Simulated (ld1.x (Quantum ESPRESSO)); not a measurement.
**An ultrasoft potential for Bi, from input to tests**

Task: generate the file, and judge it by its errors in other configurations, its logarithmic derivatives, its ghosts and its cutoff.

The numbers are computed with ld1.x (Quantum ESPRESSO) 7.5 (LDA (PW92), scalar-relativistic, spin-unpolarised reference atom).

## (1) The atom and the settings

The settings as typed:

```
element                 : bismuth (Bi, Z = 83)
type                    : ultrasoft
frozen core             : [Xe] 4f14
valence charge          : 15
reference configuration : 5d10 6s2 6p3
partial waves           : 6s (bound): rcut 1.85, rcutus 2.10 bohr; 6s channel at 0.5 Ry: rcut 1.85, rcutus 2.10 bohr; 6p (bound): rcut 1.90, rcutus 2.60 bohr; 6p channel at 4.25 Ry: rcut 1.90, rcutus 2.60 bohr; 5d (bound): rcut 1.85, rcutus 2.15 bohr; 5d channel at -0.8 Ry: rcut 1.85, rcutus 2.15 bohr
local potential         : all-electron potential smoothed inside 1.90 bohr (lloc = -1)
core correction         : Bessel-smoothed model core inside 1.60 bohr
augmentation charge     : built from norm-conserving waves at rcut, not smoothed further
```

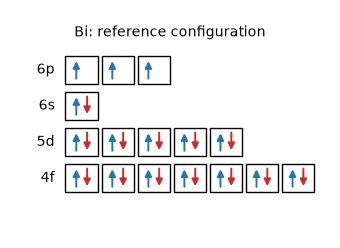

The outer shells as boxes. The arrows follow Hund's rule for the drawing; the calculation itself is spin-unpolarised.

## (2) Generation

Bi.in

```
 &input
   title='Bi', zed=83., rel=1, dft='PW', iswitch=3,
   config='[Xe] 4f14 5d10 6s2 6p3',
   nld=3, rlderiv=2.85, eminld=-4.0, emaxld=5.0, deld=0.02
 /
 &inputp
   pseudotype=3, tm=.true., lloc=-1, rcloc=1.90,
   nlcc=.true., new_core_ps=.true., rcore=1.60,
   file_pseudopw='Bi.UPF', file_wfcaegen='ae.wfc', file_wfcncgen='nc.wfc', file_beta='beta', file_chi='chi', file_wfcusgen='us.wfc'
 /
6
6S  1  0   2.00   0.00  1.85  2.10  0.0
6S  1  0   0.00   0.50  1.85  2.10  0.0
6P  2  1   3.00   0.00  1.90  2.60  0.0
6P  2  1   0.00   4.25  1.90  2.60  0.0
5D  3  2  10.00   0.00  1.85  2.15  0.0
5D  3  2   0.00  -0.80  1.85  2.15  0.0
 &test
   configts(1)='5d10 6s2 6p3'
 /
```

Started as:

```sh
$ ld1.x < Bi.in > Bi.out
```

What the program wrote to Bi.out (without the banner and most projector matrices):

```text
     Program LD1 v.7.5
     --------------------------- All-electron run ----------------------------

     Bi
     scalar relativistic calculation

     atomic number is 83.00
     dft =PW   lsd =0 sic =0 latt =0  beta=0.20 tr2=1.0E-14
     Exchange-correlation= PW
                           (   1   4   0   0   0   0   0)
     mesh =1283 r(mesh) = 100.09897 a.u. xmin = -7.00 dx = 0.01250
     1 Ry =  13.60569312 eV, c = 137.03599908

     n l     nl                  e(Ry)          e(Ha)          e(eV)
     1 0     1S 1( 2.00)     -6660.3034     -3330.1517    -90618.0436
     2 0     2S 1( 2.00)     -1196.7629      -598.3814    -16282.7882
     2 1     2P 1( 6.00)     -1023.9119      -511.9559    -13931.0308
     3 0     3S 1( 2.00)      -288.8577      -144.4288     -3930.1086
     3 1     3P 1( 6.00)      -239.4942      -119.7471     -3258.4842
     4 0     4S 1( 2.00)       -66.2431       -33.1215      -901.2833
     4 1     4P 1( 6.00)       -50.0690       -25.0345      -681.2237
     3 2     3D 1(10.00)      -189.8965       -94.9483     -2583.6737
     5 0     5S 1( 2.00)       -11.6149        -5.8074      -158.0282
     5 1     5P 1( 6.00)        -7.0529        -3.5265       -95.9602
     4 2     4D 1(10.00)       -31.5967       -15.7984      -429.8955
     4 3     4F 1(14.00)       -11.2413        -5.6207      -152.9463
     5 2     5D 1(10.00)        -1.9983        -0.9992       -27.1885
     6 0     6S 1( 2.00)        -1.0847        -0.5424       -14.7583
     6 1     6P 1( 3.00)        -0.3505        -0.1752        -4.7686

     final scf error:  6.4E-15 reached in  34 iterations

     Etot =  -43038.617662 Ry,  -21519.308831 Ha, -585570.224342 eV

     Ekin =   48824.710456 Ry,   24412.355228 Ha,  664294.027279 eV
     Encl = -107620.549599 Ry,  -53810.274799 Ha,-1464252.171565 eV
     Eh   =   16523.503185 Ry,    8261.751592 Ha,  224813.713649 eV
     Exc  =    -766.281704 Ry,    -383.140852 Ha,  -10425.793704 eV

     normalization and overlap integrals

     s(1S/1S) =  1.000000  <r> =   0.0158  <r2> =    0.0003  r(max) =   0.0096
     s(2S/2S) =  1.000000  <r> =   0.0665  <r2> =    0.0052  r(max) =   0.0561
     s(2P/2P) =  1.000000  <r> =   0.0606  <r2> =    0.0045  r(max) =   0.0471
     s(3S/3S) =  1.000000  <r> =   0.1717  <r2> =    0.0337  r(max) =   0.1582
     s(3P/3P) =  1.000000  <r> =   0.1738  <r2> =    0.0350  r(max) =   0.1582
     s(4S/4S) =  1.000000  <r> =   0.3773  <r2> =    0.1606  r(max) =   0.3565
     s(4P/4P) =  1.000000  <r> =   0.4029  <r2> =    0.1844  r(max) =   0.3748
     s(3D/3D) =  1.000000  <r> =   0.1575  <r2> =    0.0290  r(max) =   0.1295
     s(5S/5S) =  1.000000  <r> =   0.8299  <r2> =    0.7716  r(max) =   0.7739
     s(5P/5P) =  1.000000  <r> =   0.9475  <r2> =    1.0123  r(max) =   0.8553
     s(4D/4D) =  1.000000  <r> =   0.4227  <r2> =    0.2062  r(max) =   0.3795
     s(4F/4F) =  1.000000  <r> =   0.4411  <r2> =    0.2322  r(max) =   0.3434
     s(5D/5D) =  1.000000  <r> =   1.2359  <r2> =    1.7705  r(max) =   1.0316
     s(6S/6S) =  1.000000  <r> =   2.1659  <r2> =    5.3143  r(max) =   1.8564
     s(6P/6P) =  1.000000  <r> =   3.0421  <r2> =   10.7283  r(max) =   2.4441

     ------------------------ End of All-electron run ------------------------

     --------------------- Generating US pseudopotential ---------------------

      Generating local potential from pseudized AE potential:
      Matching radius rcloc =   1.9000

      Local pseudo, rcloc= 1.880 Estimated cut-off energy=     7.12 Ry

      Computing core charge for nlcc:

       r > 1.62 : true rho core
      Core charge pseudized with two Bessel functions
      Integrated core pseudo-charge :   7.41

      Wfc   6S  rcut= 1.833  Using Troullier-Martins method
      Wfc-us  6S rcutus= 2.077  Estimated cut-off energy=    10.79 Ry

      Wfc   6S  rcut= 1.833  Using Troullier-Martins method
      Wfc-us  6S rcutus= 2.077  Estimated cut-off energy=    13.87 Ry

      Wfc   6P  rcut= 1.880  Using Troullier-Martins method
      Wfc-us  6P rcutus= 2.602  Estimated cut-off energy=    11.20 Ry

      Wfc   6P  rcut= 1.880  Using Troullier-Martins method
      Wfc-us  6P rcutus= 2.602  Estimated cut-off energy=    23.40 Ry

      Wfc   5D  rcut= 1.833  Using Troullier-Martins method
      Wfc-us  5D rcutus= 2.130  Estimated cut-off energy=    26.94 Ry

      Wfc   5D  rcut= 1.833  Using Troullier-Martins method
      Wfc-us  5D rcutus= 2.130  Estimated cut-off energy=    45.34 Ry

     ------------------- End of pseudopotential generation -------------------

     [... the all-electron block is printed once more ...]


     Computing logarithmic derivative in   2.85745
     Computing logarithmic derivative in   2.85745
     Computing the partial wave expansion
     R is outside the sphere for l=    0 j= 0.00
     R is outside the sphere for l=    0 j= 0.00
     R is outside the sphere for l=    1 j= 0.00
     R is outside the sphere for l=    1 j= 0.00
     R is outside the sphere for l=    2 j= 0.00
     R is outside the sphere for l=    2 j= 0.00

     ---------------------- Testing the pseudopotential ----------------------

     Bi
     scalar relativistic calculation

     atomic number is 83.00   valence charge is 15.00
     dft =PW   lsd =0 sic =0 latt =0  beta=0.20 tr2=1.0E-14
     mesh =1283 r(mesh) = 100.09897 xmin = -7.00 dx = 0.01250

     n l     nl             e AE (Ry)        e PS (Ry)    De AE-PS (Ry)
     3 2     5D   1(10.00)       -1.99832       -1.99832        0.00000
     1 0     6S   1( 2.00)       -1.08471       -1.08472        0.00000
     2 1     6P   1( 3.00)       -0.35049       -0.35049        0.00000

     eps = 9.1E-16  iter =  3

     Etot =  -43038.617662 Ry,  -21519.308831 Ha, -585570.224342 eV
     Etotps =  -154.062511 Ry,     -77.031256 Ha,   -2096.127249 eV

     Ekin =      28.970135 Ry,      14.485068 Ha,     394.158770 eV
     Encl =    -303.839879 Ry,    -151.919940 Ha,   -4133.952154 eV
     Ehrt =     122.967903 Ry,      61.483951 Ha,    1673.063550 eV
     Ecxc =     -31.650306 Ry,     -15.825153 Ha,    -430.624347 eV
     (Ecc =     -11.054646 Ry,      -5.527323 Ha,    -150.406115 eV)
     Epseu=      29.489636 Ry,      14.744818 Ha,     401.226931 eV

     ---------------------- End of pseudopotential test ----------------------
```

It took 2.5 s on 1 thread of Neoverse-V1, shared host. (Generation and the later configuration tests together.)

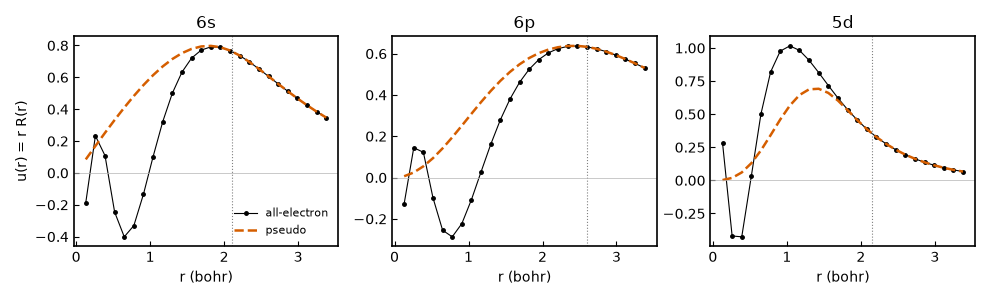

All-electron and pseudo partial waves (6s, 6p, 5d), with the matching radii dotted. The curves join 26 sampled radii, too few to resolve the innermost nodes.

[end of part 1 of 2]
